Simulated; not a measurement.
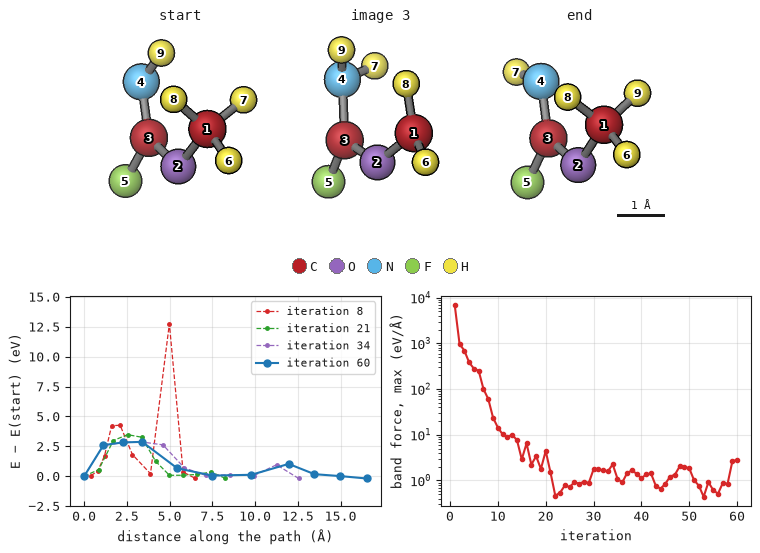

A search for the minimum-energy path of C2H4FNO by the nudged elastic band. Images are numbered from 0 (start) to 10 (end). The plot follows the band through its iterations. The picture is a ball-and-stick view, seen from a free direction.

These are results of RKS B3LYP-D4/def2-SVP, not measurements. Settings: 9 movable images; climbing image; force threshold 0.03 eV/Å; iteration limit 60; starting path through a guess of the saddle point.

**Did the band converge, and can the barrier be trusted?**

The result isn't final. The band hadn't converged when the run stopped after 60 iterations. The largest component of the band force went from 6800 to 2.9 eV/Å. The barrier read from it is provisional, though the highest image hardly moved in the last two iterations. The first iteration put the highest image at 565.21 eV. The highest point, image 3, lies 2.87 eV above the start and 3.06 eV above the end; the end is at −0.19 eV relative to the start.

Cost: 12 min on 2 threads of Intel(R) Xeon(R) Platinum 8488C (Sapphire Rapids), with other jobs on the host, peak memory 0.27 GiB.
